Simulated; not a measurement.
**OCH3 on Cu(100), bridge start, 2x2 cell: work function, bands and core levels**

What would XPS and UPS show for OCH3 on Cu(100), bridge start, 2x2 cell?

Main program and level: unnamed code; DFT, PBE, plane-wave PAW, scalar-relativistic; PAW set soft_1.

### Step 1. Starting point

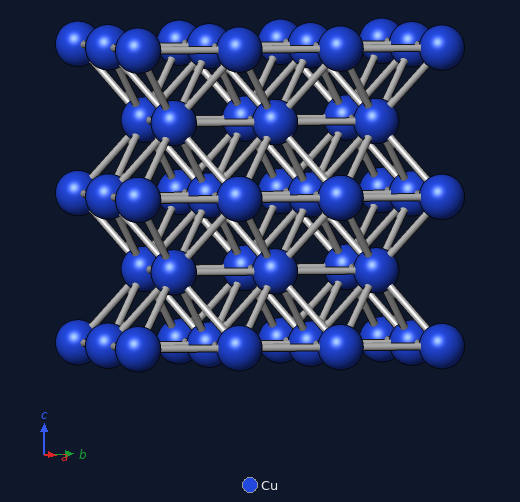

Start, viewed from the side, with the c axis up; copper blue. 2×3×1 cells are drawn. Some periodic images of atoms are drawn too.

The cell holds 5 atoms: 5 Cu. Cell: a = 2.567 Å, b = 2.567 Å, c = 22.260 Å, α = 90.0°, β = 90.0°, γ = 90.0°. It derives from Cu. Vacuum lies along c.

### Step 2. The clean face

The clean face is the reference for what the added atoms change.

Contents of input.yaml:

```yaml
crystal:
  lattice:
    - [2.5667976157, 0.0, 0.0]
    - [0.0, 2.5667976157, 0.0]
    - [0.0, 0.0, 22.26]
  atoms:
    - { symbol: Cu, position: [0.0, 0.0, 0.663072776] }
    - { symbol: Cu, position: [0.5, 0.5, 0.581536388] }
    - { symbol: Cu, position: [0.0, 0.0, 0.5] }
    - { symbol: Cu, position: [0.5, 0.5, 0.418463612] }
    - { symbol: Cu, position: [0.0, 0.0, 0.336927224] }
kpoints:
  mp_grid: { grid: [16, 16, 1] }
scf:
  occupations: { method: fermi_dirac, width: 0.05 }
  n_extra_bands: 12
hamiltonian:
  xc: pbe
  pseudopotentials: { kind: paw, paw: { folder: soft_1 } }
output:
  forces: true
  write_potential: true
  volumetric_format: []
  dos:
    projected: true
    de: 0.05
    e_range: [-30, 12]
    method: { smearing: { sigma: 0.1, scheme: gaussian } }
efield:
  axis: 3
  dipole_correction: true
relax:
  f_tol: 0.03
  max_steps: 50
  constraints: [{ sites: [2, 3, 4] }]
```

The run is started by

```
> dft run input.yaml --threads 8 --pin off --max-ram 40960MiB --backend cuda --events-out ev --progress --plain --runs-dir out
```

Numbers of over 12 decimals in the logs are rounded to 6 here.

Log:

```text
The last accepted step is kept in <dir> (removed where the run ends without a failure and the disk answers)
scf.n_extra_bands = 12 over 48 filled bands (N_el = 95.0): the run solves 60 bands
Engine: dft, aarch64-unknown-linux-gnu
Pseudopotentials: kind: paw
Pseudopotential: Cu, paw, valence charge 19, recommended cutoff 420 eV (normal), soft_1/Cu.paw
Functional definition: PBE
  parameter kappa = 0.804
  parameter beta = 0.066725
  exchange = pbe_x(kappa = kappa, mu = beta*pi^2/3)
  correlation = pbe_c(beta = beta)
[...]
Crystal: 5 atoms, lattice volume = 146.659 Å³
Basis set: ecut = 420 eV, 2903 PW (Γ), exchange–correlation on 36×36×300 points (8 copies of the dense FFT grid, shifted against one another)
Bands: 60, of which v1, the nominal top of the filled ones, is band 48 counted from 1 (47 counted from 0)
Symmetry: 8 space group operations
k-points: 45 of 256
Non-local potential: Cu, projectors of the file, l = 0: 3, l = 1: 2, l = 2: 3, l = 3: 1
PAW form: soft (Blöchl's): semilocal exchange-correlation on the pseudo side does not see the compensation charge
PAW one-centre angular grid: Cu, 590 points (default); XC on 64 Gauss nodes
Initial density: superposition of atomic densities (neutral atoms: chi_scale 0, normalization atom)
Initial wavefunctions: pseudopotential atomic-orbital guess
[...]
Functional: x = pbe(κ = 0.804, μ = 0.219515), c = pbe(β = 0.066725)
SCF iter   1: F=—  HF=-33128.681896 eV  |F-HF|=—  |Δ(HF+E_count)|=         —  Δρ=1.59e-1  dr2=2.25e1  ethr=3.10e-3  p=0.000 e·Å  D=2.62e-13 V/Å  ΔV_dip=-0.00 eV  dr2_dipole=1.43e-7  V_vac-E_F(+/−)=4.34/4.34 eV  ⟨swp⟩=9.0  Hψ=12270  notcnv=0  defer=39
efield: sawtooth ramp at fractional position 0.9500 (placed from the atoms, in the widest stretch of the axis that holds none; the zero of the levels goes with the place), width 0.1000; the density the first Hamiltonian is built on has a dipole p = 0.000 e·Å; the dipole correction subtracts the counter field D = 2.62e-13 V/Å, which shifts the + side's vacuum level by -0.00 eV against the − side's; the planar-averaged density in the ramp window peaks in size at 6.3e-5 e/Å³
preconditioner: auto → LDOS  [metal: Δε(μ)=0.012 eV  Ē_g=8.593 eV  σ=0.050 eV  W_gap=0.06  n_scr=36 (ndim 8)  ℏωp=22.7 eV  f_vac=0.547  D(μ)=2.41/eV (n_scr^D=12)  β→1.0]
SCF iter   2: F=—  HF=-33153.137006 eV  |F-HF|=—  |Δ(HF+E_count)|=    2.45e1  Δρ=3.25e-1  dr2=8.67e1  ethr=3.10e-3  p=-0.000 e·Å  D=-3.02e-5 V/Å  ΔV_dip=0.00 eV  dr2_dipole=2.99e-7  V_vac-E_F(+/−)=2.96/2.96 eV  ⟨swp⟩=4.2  Hψ=9009  notcnv=0  defer=67  recentre
[...]
SCF iter   9: F=-33124.691362 eV  HF=-33124.691361 eV  |F-HF|=1.03e-6  |Δ(HF+E_count)|=   1.57e-5  Δρ=4.21e-5  dr2=2.55e-6  ethr=2.37e-8  p=-0.000 e·Å  D=-4.43e-6 V/Å  ΔV_dip=0.00 eV  dr2_dipole=5.09e-9  V_vac-E_F(+/−)=4.48/4.48 eV  ⟨swp⟩=17.9  Hψ=26626  notcnv=0
SCF 1 converged in 9 iterations: F = -33124.691362 eV  dr2 = 2.55e-6
  greatest PAW one-centre occupation: 1.000 electrons in one spin orbital (limit 2), on the Cu atom at site 4 (counted from 0), in its partial waves of l = 0
relax step   1: F+E_penalty+E_count = -33124.69136210 eV  Δ(F+E_penalty+E_count) = +0.000e0 eV  max|allowed force component| = 2.282e-1 eV/Å  Δτ_max = 0.0000 Å  (9 SCF iters, dr2 threshold 2.25e-5 eV, accepted)
[...]
iter 1 solved again at ethr=2.49e-6 eV; its pass at ethr=3.10e-3 eV (dr2=2.36e-3 eV) is discarded
SCF iter   1: F=—  HF=-33124.696346 eV  |F-HF|=—  |Δ(HF+E_count)|=         —  Δρ=1.66e-3  dr2=2.15e-3  ethr=2.49e-6  p=-0.000 e·Å  D=-4.42e-6 V/Å  ΔV_dip=0.00 eV  dr2_dipole=8.45e-5  V_vac-E_F(+/−)=4.48/4.48 eV  ⟨swp⟩=2.3  Hψ=8504  notcnv=0  defer=224
efield: sawtooth ramp at fractional position 0.9500 (handed on by an earlier solve), width 0.1000; the density the first Hamiltonian is built on has a dipole p = -0.000 e·Å; the dipole correction subtracts the counter field D = -4.42e-6 V/Å, which shifts the + side's vacuum level by +0.00 eV against the − side's; the planar-averaged density in the ramp window peaks in size at 7.1e-5 e/Å³
preconditioner: auto → LDOS  [metal: Δε(μ)=0.027 eV  Ē_g=9.345 eV  σ=0.050 eV  W_gap=0.13  n_scr=36 (ndim 8)  ℏωp=22.7 eV  f_vac=0.548  D(μ)=1.90/eV (n_scr^D=10)  β→1.0]
[...]
SCF 2 converged in 6 iterations: F = -33124.695852 eV  dr2 = 3.28e-7
relax step   2: F+E_penalty+E_count = -33124.69585192 eV  Δ(F+E_penalty+E_count) = -4.490e-3 eV  max|allowed force component| = 1.511e-1 eV/Å  Δτ_max = 0.0237 Å  (6 SCF iters, dr2 threshold 3.25e-6 eV, accepted)
[...]
SCF 3 converged in 6 iterations: F = -33124.698780 eV  dr2 = 6.08e-7
relax step   3: F+E_penalty+E_count = -33124.69878034 eV  Δ(F+E_penalty+E_count) = -2.928e-3 eV  max|allowed force component| = 1.080e-2 eV/Å  Δτ_max = 0.0372 Å  (6 SCF iters, dr2 threshold 1.43e-6 eV, accepted)
[...]
SCF 4 converged in 4 iterations: F = -33124.698781 eV  dr2 = 7.54e-8
relax step   4: F+E_penalty+E_count = -33124.69878061 eV  Δ(F+E_penalty+E_count) = -2.702e-7 eV  max|allowed force component| = 1.060e-2 eV/Å  Δτ_max = 0.0000 Å  (4 SCF iters, accepted)
[...]
SCF converged after 4 iterations
Free energy (F): -33124.698781 eV
Harris-Foulkes:  -33124.698781 eV  (|F-HF|=2.21e-8)
Internal energy: -33124.684043 eV  (E = F + TS)
E sigma→0 (E₀):  -33124.691412 eV
Entropy (-TS):   -0.014738 eV (-2.948 meV/atom)
Fermi energy:    3.971468 eV
Dipole field:    D = 0.000716 V/Å  (p = 0.000580 e·Å, saw-weighted, corrected)
Work function:   Φ+ = 4.4511 eV   Φ− = 4.4671 eV
Levels:          The Fermi level and band energies are counted from a zero that moves with the ramp; work functions are not
--- Per-component energies (eV) ---
  E_band       = -2994.693499
  E_kinetic    = 1305.838874
  E_local      = -188788.474449  (includes V_loc(G=0)·N_el)
  E_nonlocal   = 4460.022263
  E_hartree    = 92095.544853
  E_xc         = -341.398867
  E_vxc        = -440.527965  (∫ρ·V_xc dr)
  E_paw        = -9083.368646  (= ΣΔE_a)
  E_vpaw       = -3722.617767  (= ΣTr[D̂ρ^β])
  E_aug_tail   = 0.004833  (compensation charges beyond the density's cutoff)
  E_efield     = 0.000000  (sawtooth field / dipole correction)
  E_vefield    = 0.000769  (∫n·V_field dr)
  E_ewald      = 67227.147096
  E_smearing   = -0.014738  (= −TS)
  E_closure    = -0.000000  (closes the sum)
  Σ components = -33124.698781   (vs F -33124.698781, Δ=0.00e0)
--- Forces (eV/Å), atoms counted from 1 ---
  atom   1  Cu    -0.00000000     0.00000000     0.00898447
  atom   2  Cu     0.00000000     0.00000000    -0.01059798
  atom   3  Cu     0.00000000     0.00000000    -0.00026171
  atom   4  Cu     0.00000000     0.00000000    -0.22874281
  atom   5  Cu    -0.00000000     0.00000000     0.23070277
  max |Σ_I F_I| component: 8.47e-5 eV/Å
--- Band table (eV; the first three rows and the last of 45) ---
  k-point 0: bands = [... 44 lower, 2.3570, 2.4968, 2.5240, 2.5240, 2.5248, 3.8881, 5.1793, 8.1372, ... 8 higher]
  k-point 1: bands = [... 44 lower, 2.3988, 2.4563, 2.4809, 2.4958, 2.5470, 4.0600, 5.3773, 8.2247, ... 8 higher]
  k-point 2: bands = [... 44 lower, 2.3959, 2.4310, 2.4560, 2.5486, 2.7563, 4.4850, 5.8926, 8.4866, ... 8 higher]
  k-point 44: bands = [... 44 lower, 2.8981, 6.1131, 6.1131, 7.7709, 7.7709, 9.9859, 9.9859, 11.1352, ... 8 higher]
--- Relaxed structure (4 steps of the walk, 4 accepted, 0 SCFs on fresh bases) ---
  F+E_penalty+E_count = -33124.69878061 eV   max|allowed force component| = 1.060e-2 eV/Å
  atoms:
    - { symbol: Cu, position: [0, 0.0, 0.660337] }
    - { symbol: Cu, position: [0.500000, 0.500000, 0.581735] }
    - { symbol: Cu, position: [0.0, 0.0, 0.500000] }
    - { symbol: Cu, position: [0.500000, 0.500000, 0.418464] }
    - { symbol: Cu, position: [0.0, 0.0, 0.336927224] }
```

The job ended after 3.8 s (1 × NVIDIA GB200 with 8 threads of Arm Neoverse V2, shared host; peak memory 1.2 GiB; 5.5 s of CPU time).

The steps of the relaxation:

```
step  energy less that of the first step (eV)  largest force component (eV/Å)
   1                                   0.0000                          0.2282
   2                                  -0.0045                          0.1511
   3                                  -0.0074                          0.0108
   4                                  -0.0074                          0.0106
```

Forces are held to the 8 operations that the run works with; a distortion that breaks them can't arise in this run.

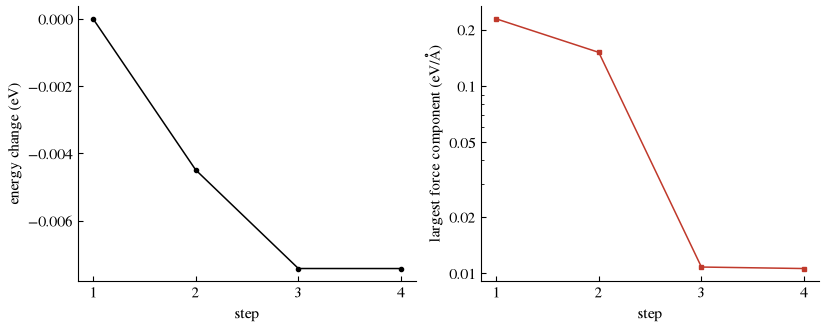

Energy and largest force along the relaxation.

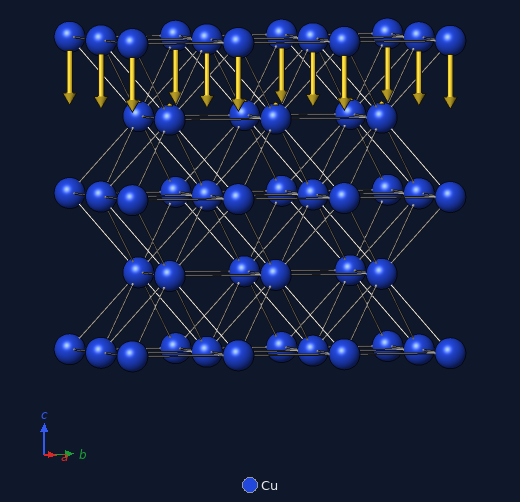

Displacements in the relaxation, exaggerated; the longest in the cell stands for 0.06 Å. 2×3×1 cells are drawn. Some periodic images of atoms are drawn too.

The atoms that moved most (Å):

```
atom     dx     dy      dz  length
 Cu1  0.000  0.000  -0.061   0.061
```

This step gave:

```yaml
free_energy: -33124.6988 eV
energy_at_zero_smearing: -33124.6914 eV
smearing_term_ts: 0.01474 eV
fermi_energy: 3.971 eV
symmetry_operations: 8
zero_of_energy: Fermi level
share_of_occupied_states_in_no_projected_shell: 0.0135 of the occupied states in the window
dos_at_the_fermi_level: 1.81 states/eV/cell
work_function_upper_face: 4.451 eV
work_function_lower_face: 4.468 eV
```

The planar mean, electrostatic potential oscillates, so the rows of the table below give means over windows of 1.78 Å about each position, cut where the curve ends. Its maxima inside the range that stand out by 2 % of the span (Å: eV): 8.5: -1.90, 10.2: -1.83, 12.0: -1.80, 13.8: -2.59. Its minima: 7.6: -16.2, 9.3: -16.7, 11.1: -16.6, 12.9: -16.7, 14.7: -16.5.

From the Fermi level. The planar mean, electrostatic potential by z; means over each step:

| z (Å) | planar mean, electrostatic potential (eV) |
| --- | --- |
| 0.89 | 4.46 |
| 2.67 | 4.47 |
| 4.45 | 4.44 |
| 6.23 | 1.02 |
| 8.01 | -9.33 |
| 9.79 | -9.54 |
| 11.57 | -9.50 |
| 13.35 | -9.97 |
| 15.13 | -7.53 |
| 16.91 | 4.19 |
| 18.69 | 4.45 |
| 20.47 | 4.45 |

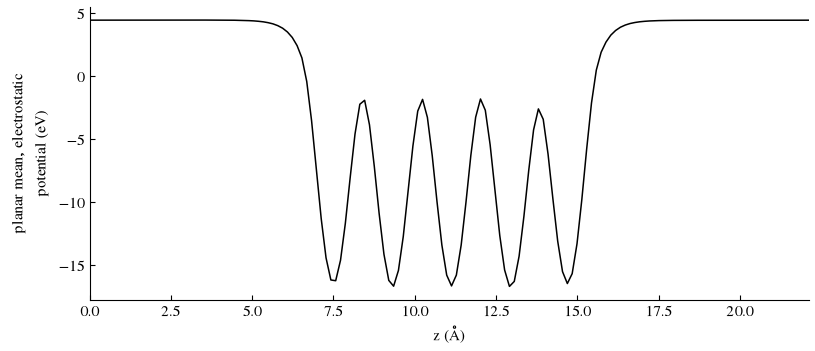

Planar mean, electrostatic potential against z.

The spectra weight each projected shell by its atomic cross section (Dirac–Hartree–Slater) and angular factor, for unpolarised light with the analyser at 60° from the beam. Broadening, on top of any smearing of the DOS itself: a Gaussian of 0.15 eV and a Lorentzian of 0.05 eV plus 0.08 times the binding energy (full widths), Fermi edge at 77 K. Each atom is damped by exp[−depth/(λ cos θ)], θ = 30° from the normal, λ from the universal curve. Curves are cut 10 eV under the photon energy, above any shell that the free atom's threshold puts out of reach, or at the lower edge of the window: 10.7 eV at 21.2 eV, 10.7 eV at 150 eV, 10.7 eV at 250 eV, 10.7 eV at 1486.7 eV and 10.7 eV at 9251.7 eV. Dipole terms alone, which is rough above 3 keV; no background, satellites or final-state effects.

How the area divides among the shells (%):

```
shell  21.2 eV  150 eV  250 eV  1486.7 eV  9251.7 eV
Cu 4s      0.4     0.3     0.4        3.8       52.0
Cu 3d     99.5    99.7    99.6       96.1       47.6
```

Cross sections used, in Mb an electron:

| shell | 21.2 eV | 150 eV | 250 eV | 1486.7 eV | 9251.7 eV |
| --- | --- | --- | --- | --- | --- |
| Cu 4s | 0.027 | 0.011 | 0.0056 | 2.8e-4 | 5.4e-6 |
| Cu 3d | 0.80 | 0.44 | 0.17 | 8.0e-4 | 5.7e-7 |

At the Fermi level the DOS is 1.81 states/eV a cell.

[end of part 1 of 4]

[Logs are printed without paths, hosts, clocks, repeated set-up lines and the standing remarks that a program may print on its own settings, such as how far it seeks lower states.]

[Hosts, paths, dates, database ids (printed as entryN), source tags and the programs' standing remarks are cut or masked in the printed files.]

[Maps of the electrostatic potential energy from the program leave out the sawtooth potential of an applied field or a dipole correction, so their vacuum need not be flat; work functions include it.]
